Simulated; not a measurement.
**Os3Se: a trial structure relaxed**

Aim: relax Os3Se from this start, BiF3 (D0_3) type (Fm-3m, No. 225), and see where it ends.

Computed with an electronic-structure code (DFT PBE, scalar-relativistic, plane waves, PAW, unless a step's input says otherwise).

### 1 The starting structure

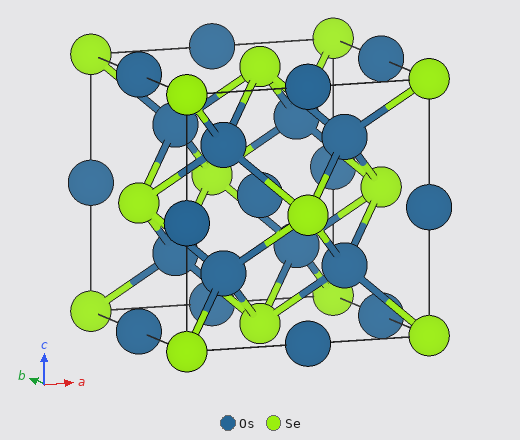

The starting structure, seen slightly off an axis (osmium blue, selenium green). Atoms on the faces are drawn again on the opposite ones. The cell drawn here is the conventional one.

Coordinates:

```
CELL_PARAMETERS angstrom
0.00000 3.35417 3.35417
3.35417 0.00000 3.35417
3.35417 3.35417 0.00000
ATOMIC_POSITIONS crystal
Os 0.50000 0.50000 0.50000
Os 0.25000 0.25000 0.25000
Os 0.75000 0.75000 0.75000
Se 0.00000 0.00000 0.00000
```

### 2 A first look at the start

File input.yaml:

```yaml
crystal:
  lattice:
    - [0.0, 3.3541737136, 3.3541737136]
    - [3.3541737136, 0.0, 3.3541737136]
    - [3.3541737136, 3.3541737136, 0.0]
  atoms:
    - { symbol: Os, position: [0.5, 0.5, 0.5], spin: 1.0 }
    - { symbol: Os, position: [0.25, 0.25, 0.25], spin: 1.0 }
    - { symbol: Os, position: [0.75, 0.75, 0.75], spin: 1.0 }
    - { symbol: Se, position: [0.0, 0.0, 0.0] }
basis:
  ecutwfc: 420
kpoints:
  mp_grid: { grid: [6, 6, 6] }
hamiltonian:
  xc: pbe
scf:
  occupations: { method: gaussian, width: 0.1 }
  lower_state_search: "off"
output:
  forces: true
  stress: true
  eigenvalues: true
  populations: true
magnetization:
  spin_polarized: true
```

Run with:

```bash
> dft run input.yaml --threads 1 --pin off --max-ram 2560MiB --backend cpu --events-out ev --progress --plain --runs-dir out
```

The log of the run, shortened:

```text
Warning: RAYON_NUM_THREADS=1 ignored (pool sized by the plan → 1); use --threads N
[...]
Pseudopotentials: kind: paw
Pseudopotential: Os, paw, valence charge 16, recommended cutoff 420 eV (normal), Os.paw
Pseudopotential: Se, paw, valence charge 16, recommended cutoff 420 eV (normal), Se.paw
Functional definition: PBE
[...]
Crystal: 4 atoms, lattice volume = 75.472 Å³
Basis set: ecut = 420 eV, 1459 PW (Γ), exchange–correlation on 64×64×64 points (8 copies of the dense FFT grid, shifted against one another)
Bands: 41, of which v1, the nominal top of the filled ones, is band 32 counted from 1 (31 counted from 0)
Symmetry: 48 space group operations
Space group: Fm-3m (ITA 225), of the structure as read, at distance tolerance 4.2e-5 Å
Magnetic group: BNS 225.116 (UNI 1618), of the structure as read, at distance tolerance 4.2e-5 Å
k-points: 16 of 216
[...]
Starting moments: Σ|m| = 3 μB on 3 of 4 sites
[...]
SCF iter   1: F=—  HF=-39616.916710 eV  |F-HF|=—  |Δ(HF+E_count)|=         —  Δρ=3.64e-2 (↑3.64e-2 ↓3.31e-2)  dr2=2.68e0  dr2_m=5.07e-1  M=1.631 μB ∫|m|=1.661 μB  β_m=0.30  ethr=3.10e-3  ⟨swp⟩=4.4  Hψ=4122  notcnv=0
[...]
spin=Collinear: Kerker preconditioning applied to the charge; magnetization (m = ρ↑ − ρ↓) channel mixes plain (no charge-response kernel on spin).
[...]
spin-set hold released at iteration 8 (site moments contracting): the magnetisation degrees of freedom join the quasi-Newton model from the next iteration; the mixer history was flushed
[...]
SCF iter  19: F=-39616.583005 eV  HF=-39616.583005 eV  |F-HF|=2.07e-9  |Δ(HF+E_count)|=   3.65e-9  Δρ=1.33e-6 (↑1.33e-6 ↓6.13e-7)  dr2=2.58e-9  dr2_m=4.70e-10  M=1.560 μB ∫|m|=1.575 μB  ethr=4.35e-12  ⟨swp⟩=1.1  Hψ=3624  notcnv=0
[...]
SCF converged after 19 iterations
Magnetization: 1.5601 μB (32.7800 up, 31.2200 down)
Absolute magnetization: 1.5713 μB (∫|ρ↑−ρ↓|, with the PAW one-centre terms)
Spin contamination: 0.0141 ħ² per cell (⟨S²⟩ above its minimum at these occupations)
Per-site moments (μB) at R_I (Å): [(0.4864910213719156, 1.1982298534319809), (0.4616512407106874, 1.1982298534319809), (0.46165124071068736, 1.1982298534319809), (0.06479689158363787, 1.1982298534319809)]
Free energy (F): -39616.583005 eV
[...]
E sigma→0 (E₀):  -39616.558325 eV
Entropy (-TS):   -0.049360 eV (-12.340 meV/atom)
Fermi energy:    16.862934 eV
[...]
--- Forces (eV/Å), atoms counted from 1 ---
  atom   1  Os     0.00000000    -0.00000000    -0.00000000
  atom   2  Os    -0.00000000    -0.00000000     0.00000000
  atom   3  Os     0.00000000     0.00000000    -0.00000000
  atom   4  Se    -0.00000000     0.00000000    -0.00000000
[...]
--- Stress (GPa, compression-positive) ---
      -33.499856       0.000000      -0.000000
       -0.000000     -33.499856      -0.000000
       -0.000000       0.000000     -33.499856
  P = ⅓ Tr σ = -33.4999 GPa (-334.999 kbar)
--- Band table (eV; the first three rows and the last of 32) ---
[...]
--- Löwdin populations: 4 sites ---
  site symbol       q [e]    m [muB]
     0     Os     15.7885     0.5338
     1     Os     15.8266     0.4802
     2     Os     15.8266     0.4802
     3     Se     16.0231     0.0874
  spilling = 0.008363 (of n_electrons = 64.000000)
```

It took 6.1 s on 1 thread of Intel Xeon 6975P-C (Granite Rapids), shared host; peak memory 0.43 GiB.

Site by site:

```tsv
atom	moment in the atom's sphere (μB)	Löwdin electrons
Os1	0.49	15.79
Os2	0.46	15.83
Os3	0.46	15.83
Se4	0.06	16.02
```

The Löwdin counts miss 0.54 of the 64 electrons, which the atomic orbitals do not span, so they are no charges.

The probe gives pressure -33.5 GPa, largest force 0.00 eV/Å, gap on this mesh none (metal). With stress or forces this large, a rough relaxation on a coarse mesh goes ahead of the careful one.

### 3 Rough relaxation on the coarse mesh

File input.yaml:

```yaml
crystal:
  lattice:
    - [0.0, 3.3541737136, 3.3541737136]
    - [3.3541737136, 0.0, 3.3541737136]
    - [3.3541737136, 3.3541737136, 0.0]
  atoms:
    - { symbol: Os, position: [0.5, 0.5, 0.5], spin: 0.54 }
    - { symbol: Os, position: [0.25, 0.25, 0.25], spin: 0.51 }
    - { symbol: Os, position: [0.75, 0.75, 0.75], spin: 0.51 }
    - { symbol: Se, position: [0.0, 0.0, 0.0] }
basis:
  ecutwfc: 420
kpoints:
  mp_grid: { grid: [4, 4, 4] }
hamiltonian:
  xc: pbe
scf:
  occupations: { method: gaussian, width: 0.1 }
  lower_state_search: "off"
output:
  forces: true
  stress: true
  eigenvalues: true
  populations: true
magnetization:
  spin_polarized: true
relax:
  adjacent_minimum: "off"
  f_tol: 0.04
  max_steps: 70
  cell: { stress_tol: 0.4 }
```

Run with:

```bash
> dft run input.yaml --threads 1 --pin off --max-ram 2560MiB --backend cpu --events-out ev --progress --plain --runs-dir out
```

The log of the run:

```text
Warning: RAYON_NUM_THREADS=1 ignored (pool sized by the plan → 1); use --threads N
Engine: dft, x86_64-unknown-linux-gnu
Pseudopotentials: kind: paw
Pseudopotential: Os, paw, valence charge 16, recommended cutoff 420 eV (normal), Os.paw
Pseudopotential: Se, paw, valence charge 16, recommended cutoff 420 eV (normal), Se.paw
Functional definition: PBE
  parameter kappa = 0.804
  parameter beta = 0.06672455060314922
  exchange = pbe_x(kappa = kappa, mu = beta*pi^2/3)
  correlation = pbe_c(beta = beta)
Crystal: 4 atoms, lattice volume = 75.472 Å³
Basis set: ecut = 420 eV, 1459 PW (Γ), exchange–correlation on 64×64×64 points (8 copies of the dense FFT grid, shifted against one another)
Bands: 40, of which v1, the nominal top of the filled ones, is band 32 counted from 1 (31 counted from 0)
Symmetry: 48 space group operations
Space group: Fm-3m (ITA 225), of the structure as read, at distance tolerance 4.2e-5 Å
Magnetic group: BNS 225.116 (UNI 1618), of the structure as read, at distance tolerance 4.2e-5 Å
k-points: 8 of 64
Non-local potential: Os, projectors of the file, l = 0: 3, l = 1: 2, l = 2: 2, l = 3: 1
Non-local potential: Se, projectors of the file, l = 0: 2, l = 1: 2, l = 2: 3, l = 3: 1
PAW form: soft (Blöchl's): semilocal exchange-correlation on the pseudo side does not see the compensation charge
PAW one-centre angular grid: Os, 590 points (default); XC on 64 Gauss nodes
PAW one-centre angular grid: Se, 590 points (default); XC on 64 Gauss nodes
Initial density: superposition of atomic densities (chi_scale 0.1, normalization cell)
Starting moments: Σ|m| = 1.56 μB on 3 of 4 sites
Initial wavefunctions: pseudopotential atomic-orbital guess
Functional: x = pbe(κ = 0.804, μ = 0.2195149727645171), c = pbe(β = 0.06672455060314922)
SCF iter   1: F=—  HF=-39617.114662 eV  |F-HF|=—  |Δ(HF+E_count)|=         —  Δρ=2.94e-2 (↑2.94e-2 ↓2.63e-2)  dr2=3.09e0  dr2_m=1.58e-1  M=0.757 μB ∫|m|=0.775 μB  β_m=0.30  ethr=3.10e-3  ⟨swp⟩=4.5  Hψ=1983  notcnv=0
preconditioner: auto → Kerker (q_TF=auto, 2.654 Å⁻¹)  [metal: Δε(μ)=0.089 eV  Ē_g=5.790 eV  σ=0.100 eV  W_gap=0.46  n_scr=26 (ndim 8)  ℏωp=23.4 eV  f_vac=0.000  D(μ)=6.21/eV (n_scr^D=64)]
spin=Collinear: Kerker preconditioning applied to the charge; magnetization (m = ρ↑ − ρ↓) channel mixes plain (no charge-response kernel on spin).
SCF iter   2: F=—  HF=-39616.858922 eV  |F-HF|=—  |Δ(HF+E_count)|=   2.56e-1  Δρ=1.69e-2 (↑1.69e-2 ↓1.68e-2)  dr2=8.59e-1  dr2_m=5.72e-2  M=1.076 μB ∫|m|=1.078 μB  β_m=0.30  ethr=3.10e-3  ⟨swp⟩=1.6  Hψ=788  notcnv=0  defer=23
SCF iter   3: F=—  HF=-39616.775826 eV  |F-HF|=—  |Δ(HF+E_count)|=   8.31e-2  Δρ=1.31e-2 (↑1.31e-2 ↓1.20e-2)  dr2=4.70e-1  dr2_m=3.45e-2  M=1.024 μB ∫|m|=1.029 μB  β_m=0.30  ethr=1.34e-3  ⟨swp⟩=1.7  Hψ=644  notcnv=0  defer=24
SCF iter   4: F=—  HF=-39616.675929 eV  |F-HF|=—  |Δ(HF+E_count)|=   9.99e-2  Δρ=6.39e-3 (↑5.46e-3 ↓6.39e-3)  dr2=1.19e-2  dr2_m=1.85e-2  M=1.007 μB ∫|m|=1.015 μB  β_m=0.30  ethr=7.35e-4  ⟨swp⟩=2.0  Hψ=956  notcnv=0  defer=25
SCF iter   5: F=—  HF=-39616.676449 eV  |F-HF|=—  |Δ(HF+E_count)|=   5.21e-4  Δρ=4.45e-3 (↑3.94e-3 ↓4.45e-3)  dr2=3.83e-3  dr2_m=1.04e-2  M=1.016 μB ∫|m|=1.026 μB  β_m=0.30  ethr=1.86e-5  ⟨swp⟩=2.1  Hψ=1042  notcnv=0  defer=23
SCF iter   6: F=—  HF=-39616.679364 eV  |F-HF|=—  |Δ(HF+E_count)|=   2.91e-3  Δρ=3.03e-3 (↑2.85e-3 ↓3.03e-3)  dr2=4.01e-4  dr2_m=5.86e-3  M=1.026 μB ∫|m|=1.038 μB  β_m=0.30  ethr=5.98e-6  ⟨swp⟩=2.2  Hψ=1034  notcnv=0  defer=23
SCF iter   7: F=—  HF=-39616.680852 eV  |F-HF|=—  |Δ(HF+E_count)|=   1.49e-3  Δρ=2.35e-3 (↑2.35e-3 ↓2.18e-3)  dr2=5.49e-5  dr2_m=3.53e-3  M=1.030 μB ∫|m|=1.044 μB  β_m=0.30  ethr=6.26e-7  ⟨swp⟩=2.1  Hψ=1107  notcnv=0  defer=21
SCF iter   8: F=—  HF=-39616.682026 eV  |F-HF|=—  |Δ(HF+E_count)|=   1.17e-3  Δρ=1.85e-3 (↑1.85e-3 ↓1.70e-3)  dr2=3.37e-5  dr2_m=2.17e-3  M=1.035 μB ∫|m|=1.050 μB  β_m=0.30  ethr=8.58e-8  ⟨swp⟩=2.0  Hψ=1118  notcnv=0  defer=21
SCF iter   9: F=—  HF=-39616.682803 eV  |F-HF|=—  |Δ(HF+E_count)|=   7.77e-4  Δρ=1.46e-3 (↑1.33e-3 ↓1.46e-3)  dr2=6.39e-5  dr2_m=1.34e-3  M=1.039 μB ∫|m|=1.056 μB  β_m=0.30  ethr=5.27e-8  ⟨swp⟩=2.0  Hψ=1105  notcnv=0  defer=21
SCF iter  10: F=—  HF=-39616.683308 eV  |F-HF|=—  |Δ(HF+E_count)|=   5.05e-4  Δρ=1.22e-3 (↑1.22e-3 ↓1.10e-3)  dr2=3.62e-5  dr2_m=9.24e-4  M=1.042 μB ∫|m|=1.060 μB  β_m=0.30  ethr=5.27e-8  ⟨swp⟩=2.0  Hψ=1101  notcnv=0  defer=21
Mixer restart at iter 10: flushing history
spin-set hold released at iteration 10 (site moments contracting): the magnetisation degrees of freedom join the quasi-Newton model from the next iteration; the mixer history was flushed
SCF iter  11: F=—  HF=-39616.683659 eV  |F-HF|=—  |Δ(HF+E_count)|=   3.51e-4  Δρ=9.77e-4 (↑9.77e-4 ↓9.20e-4)  dr2=4.56e-6  dr2_m=6.21e-4  M=1.045 μB ∫|m|=1.064 μB  β_m=0.58  ethr=5.27e-8  ⟨swp⟩=2.0  Hψ=1102  notcnv=0  defer=21
SCF iter  12: F=—  HF=-39616.684423 eV  |F-HF|=—  |Δ(HF+E_count)|=   7.64e-4  Δρ=6.88e-4 (↑6.88e-4 ↓1.71e-4)  dr2=4.85e-4  dr2_m=1.21e-4  M=1.053 μB ∫|m|=1.077 μB  β_m=0.65  ethr=7.13e-9  ⟨swp⟩=3.1  Hψ=1497  notcnv=0  defer=21
SCF iter  13: F=—  HF=-39616.684492 eV  |F-HF|=—  |Δ(HF+E_count)|=   6.92e-5  Δρ=2.70e-4 (↑1.77e-4 ↓2.70e-4)  dr2=2.43e-5  dr2_m=3.32e-5  M=1.058 μB ∫|m|=1.085 μB  β_m=0.82  ethr=7.13e-9  ⟨swp⟩=2.5  Hψ=1204  notcnv=0  defer=21
SCF iter  14: F=—  HF=-39616.684525 eV  |F-HF|=—  |Δ(HF+E_count)|=   3.30e-5  Δρ=6.38e-5 (↑6.38e-5 ↓5.55e-5)  dr2=2.30e-7  dr2_m=2.43e-6  M=1.059 μB ∫|m|=1.086 μB  β_m=0.91  ethr=7.13e-9  ⟨swp⟩=2.1  Hψ=1123  notcnv=0  defer=21
SCF iter  15: F=—  HF=-39616.684528 eV  |F-HF|=—  |Δ(HF+E_count)|=   3.22e-6  Δρ=3.21e-5 (↑3.21e-5 ↓1.98e-5)  dr2=4.99e-7  dr2_m=4.33e-7  M=1.058 μB ∫|m|=1.086 μB  β_m=0.96  ethr=1.56e-10  ⟨swp⟩=8.8  Hψ=2641  notcnv=0
SCF iter  16: F=—  HF=-39616.684529 eV  |F-HF|=—  |Δ(HF+E_count)|=   2.31e-7  Δρ=1.39e-5 (↑1.39e-5 ↓1.32e-5)  dr2=1.20e-7  dr2_m=1.13e-7  M=1.058 μB ∫|m|=1.086 μB  β_m=0.98  ethr=3.59e-10  ⟨swp⟩=2.0  Hψ=1089  notcnv=0
iter 17 did not close the SCF: its close was put off for a magnetic moment that had not settled (scf_convergence_deferred on its scf_iter line)
SCF iter  17: F=-39616.684529 eV  HF=-39616.684529 eV  |F-HF|=8.05e-9  |Δ(HF+E_count)|=   9.59e-8  Δρ=4.33e-6 (↑4.33e-6 ↓2.81e-6)  dr2=9.50e-9  dr2_m=8.09e-9  M=1.058 μB ∫|m|=1.085 μB  β_m=0.99  ethr=1.56e-10  ⟨swp⟩=4.5  Hψ=1916  notcnv=0
SCF iter  18: F=-39616.684529 eV  HF=-39616.684529 eV  |F-HF|=4.44e-10  |Δ(HF+E_count)|=   6.65e-9  Δρ=7.00e-7 (↑6.98e-7 ↓7.00e-7)  dr2=6.43e-10  dr2_m=2.52e-10  M=1.057 μB ∫|m|=1.085 μB  ethr=1.48e-11  ⟨swp⟩=2.1  Hψ=1853  notcnv=0
SCF 1 converged in 18 iterations: F = -39616.684529 eV  dr2 = 6.43e-10
relax step   1: F+E_penalty+E_count = -39616.68452879 eV  Δ(F+E_penalty+E_count) = +0.000e0 eV  max|allowed force component| = 5.782e-17 eV/Å  Δτ_max = 0.0000 Å  P = -34.144 GPa  Ω = 75.472 Å³  (18 SCF iters, dr2 threshold 1.00e-7 eV, accepted)
[... 23 lines left out ...]
relax step   2: F+E_penalty+E_count = -39618.43233167 eV  Δ(F+E_penalty+E_count) = -1.748e0 eV  max|allowed force component| = 2.405e-16 eV/Å  Δτ_max = 0.0000 Å  P = -15.702 GPa  Ω = 64.964 Å³  energy of the carried Pulay correction = +2.537e-3 eV  (10 SCF iters, dr2 threshold 4.00e-7 eV, accepted)
[... 21 lines left out ...]
relax step   3: F+E_penalty+E_count = -39618.57229135 eV  Δ(F+E_penalty+E_count) = -1.400e-1 eV  max|allowed force component| = 2.822e-16 eV/Å  Δτ_max = 0.0000 Å  P = +12.308 GPa  Ω = 58.102 Å³  energy of the carried Pulay correction = +4.409e-3 eV  (12 SCF iters, dr2 threshold 4.00e-7 eV, accepted)
[... 16 lines left out ...]
relax step   4: F+E_penalty+E_count = -39618.66148364 eV  Δ(F+E_penalty+E_count) = -8.919e-2 eV  max|allowed force component| = 1.388e-16 eV/Å  Δτ_max = 0.0000 Å  P = -1.493 GPa  Ω = 60.930 Å³  energy of the carried Pulay correction = +3.615e-3 eV  (8 SCF iters, dr2 threshold 4.00e-7 eV, accepted)
[... 13 lines left out ...]
relax step   5: F+E_penalty+E_count = -39618.66319564 eV  Δ(F+E_penalty+E_count) = -1.712e-3 eV  max|allowed force component| = 1.850e-16 eV/Å  Δτ_max = 0.0000 Å  P = -0.007 GPa  Ω = 60.586 Å³  energy of the carried Pulay correction = +3.709e-3 eV  (7 SCF iters, dr2 threshold 4.00e-7 eV, accepted)
[... 12 lines left out ...]
relax step   6: F+E_penalty+E_count = -39618.65727900 eV  Δ(F+E_penalty+E_count) = +5.917e-3 eV  max|allowed force component| = 1.897e-16 eV/Å  Δτ_max = 0.0000 Å  P = +0.027 GPa  Ω = 60.586 Å³  stress off target by 2.70e-2 GPa  SCF on the basis re-selected at this cell (its energy is not comparable with the rows above)  (7 SCF iters)
basis re-selected at this cell: Δ(F+E_penalty+E_count) = +5.917e-3 eV, ΔP = +0.034 GPa vs the last step (what re-selecting the basis moved, of the pressure what is left beyond the Pulay correction that the steps carried, after the strain that the cell walked since its last selection, with what the two solves' SCF thresholds leave and, on support functions, any second-order correction that the steps lacked; it is no measure of the basis error at this ecutwfc). The dense FFT grid was sized anew with the basis: this SCF ran on 30×30×30 points, the steps before it on 32×32×32, so part of this shift can come from that change (see relax.cell in the input reference). This SCF's stress stands 2.70e-2 GPa from its target on what of the cell is left free (relax.cell.stress_tol is 4.00e-1 GPa) and its largest allowed force component is 1.90e-16 eV/Å (relax.f_tol is 4.00e-2 eV/Å): within both
SCF converged after 7 iterations
Magnetization: 0.9795 μB (32.4898 up, 31.5102 down)
Absolute magnetization: 0.9828 μB (∫|ρ↑−ρ↓|, with the PAW one-centre terms)
Spin contamination: 0.0057 ħ² per cell (⟨S²⟩ above its minimum at these occupations)
Per-site moments (μB) at R_I (Å): [(0.44104228261763617, 1.113617365654821), (0.21916789629758437, 1.113617365654821), (0.2191678962975842, 1.113617365654821), (0.01875563384543314, 1.113617365654821)]
Free energy (F): -39618.657279 eV
Harris-Foulkes:  -39618.657279 eV  (|F-HF|=2.18e-11)
Internal energy: -39618.640601 eV  (E = F + TS)
E sigma→0 (E₀):  -39618.648940 eV
Entropy (-TS):   -0.016678 eV (-4.170 meV/atom)
Fermi energy:    22.424872 eV
--- Per-component energies (eV) ---
  E_band       = -546.743705
  E_kinetic    = 1809.044641
  E_local      = -4345.556234  (includes V_loc(G=0)·N_el)
  E_nonlocal   = -598.028356
  E_hartree    = 1975.911330
  E_xc         = -903.878724
  E_vxc        = -949.742892  (∫ρ·V_xc dr)
  E_paw        = -28949.162861  (= ΣΔE_a)
  E_vpaw       = -414.282446  (= ΣTr[D̂ρ^β])
  E_aug_tail   = -0.000850  (compensation charges beyond the density's cutoff)
  E_ewald      = -8606.969546
  E_smearing   = -0.016678  (= −TS)
  E_closure    = 0.000000  (closes the sum)
  Σ components = -39618.657279   (vs F -39618.657279, Δ=0.00e0)
--- Forces (eV/Å), atoms counted from 1 ---
  atom   1  Os     0.00000000    -0.00000000    -0.00000000
  atom   2  Os    -0.00000000    -0.00000000     0.00000000
  atom   3  Os     0.00000000     0.00000000    -0.00000000
  atom   4  Se    -0.00000000     0.00000000     0.00000000
  max |Σ_I F_I| component: 5.55e-17 eV/Å
--- Stress (GPa, compression-positive) ---
        0.026953      -0.000000      -0.000000
       -0.000000       0.026953       0.000000
       -0.000000       0.000000       0.026953
  P = ⅓ Tr σ = 0.0270 GPa (0.270 kbar)
--- Band table (eV; the first three rows and the last of 16) ---
  k-point 0 ↑: bands = ["-64.2828", "-64.2648", "-63.7443", "-27.2506", "-27.2506", "-27.2506", "-27.2446", "-27.2446", "-23.7822", "-23.7822", "-23.7822", "-23.7649", "-23.7649", "-23.7649", "-23.1665", "-23.1665", "-23.1665", "6.3069", "15.3030", "15.3030", "15.3030", "16.3439", "16.3439", "17.2330", "18.7014", "18.7014", "18.7014", "21.7515", "21.7515", "21.7515", "22.5587", "22.5587", "22.7896", "22.7896", "23.3535", "23.3535", "23.3535", "27.8223", "29.1947", "29.1947"]
[... 3 lines left out ...]
--- Relaxed structure (5 steps of the walk, 5 accepted, 1 SCFs on fresh bases) ---
  F+E_penalty+E_count = -39618.65727900 eV   max|allowed force component| = 1.897e-16 eV/Å   (the final SCF, on the basis selected at the relaxed cell)
  cell:  # Å, volume = 60.5863 Å³
    - [-3.980758719347884e-34, 3.117320173745711, 3.117320173745711]
    - [3.1173201737457106, -1.5883236822309675e-34, 3.117320173745711]
    - [3.1173201737457106, 3.117320173745711, 1.5644384444749742e-34]
  atoms:
    - { symbol: Os, position: [0.5000000000000002, 0.5, 0.4999999999999999] }
    - { symbol: Os, position: [0.2500000000000001, 0.25, 0.24999999999999994] }
    - { symbol: Os, position: [0.75, 0.75, 0.75] }
    - { symbol: Se, position: [-1.3782781029406172e-34, 1.339400716798544e-34, 3.801759779470049e-35] }
--- Löwdin populations: 4 sites ---
  site symbol       q [e]    m [muB]
     0     Os     15.8313     0.4956
     1     Os     15.8412     0.2329
     2     Os     15.8412     0.2329
     3     Se     15.9325     0.0259
  spilling = 0.008652 (of n_electrons = 64.000000)
```

Wall time 12 s (1 thread of Intel Xeon 6975P-C (Granite Rapids), shared host); peak memory 0.42 GiB.

The steps of the relaxation:

| step | E - E(step 1) (eV/cell) | largest force component (eV/Å) | pressure (GPa) | volume (Å³) |
| --- | --- | --- | --- | --- |
| 1 | 0.0000 | 0.0000 | -34.14 | 75.47 |
| 2 | -1.7478 | 0.0000 | -15.70 | 64.96 |
| 3 | -1.8878 | 0.0000 | 12.31 | 58.10 |
| 4 | -1.9770 | 0.0000 | -1.49 | 60.93 |
| 5 | -1.9787 | 0.0000 | -0.01 | 60.59 |
| 6 | -1.9728 | 0.0000 | 0.03 | 60.59 |

Step 1 is the start. Step 6 repeats the geometry before it on a plane-wave basis chosen anew for that cell, so its energy need not be comparable with the rows above.

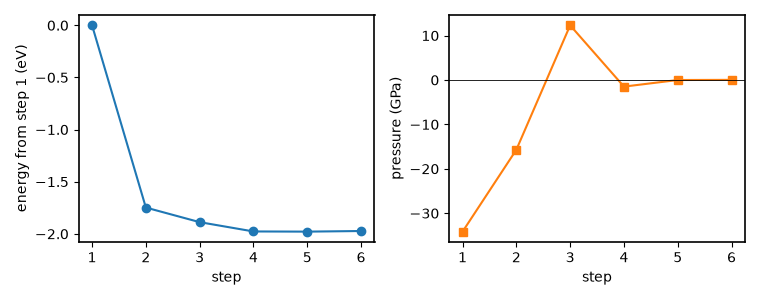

Energy and pressure along the relaxation.

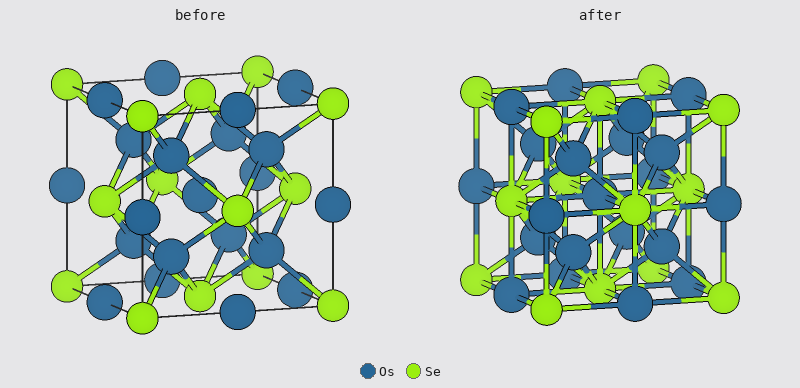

The structure before (left) and after (right) the relaxation, drawn at the same scale.

Lengths and angles in the start's conventional setting:

|  | before | after | change |
| --- | --- | --- | --- |
| a (Å) | 6.708 | 6.235 | -7.1 % |
| b (Å) | 6.708 | 6.235 | -7.1 % |
| c (Å) | 6.708 | 6.235 | -7.1 % |
| volume (Å³/atom) | 18.87 | 15.15 | -19.7 % |
| shortest distance (Å) | 2.905 | 2.700 | -7.1 % |
| space group (0.01 Å) | Fm-3m | Fm-3m | same |

Forces and stress were held to the start's 48 operations: a distortion of lower symmetry was not tested.

Per atom:

```tsv
atom	moment in the atom's sphere (μB)	Löwdin electrons
Os1	0.44	15.83
Os2	0.22	15.84
Os3	0.22	15.84
Se4	0.02	15.93
```

The Löwdin counts miss 0.55 of the 64 electrons, which the atomic orbitals do not span, so they are no charges.

(Part 1 of 2 ends here.)
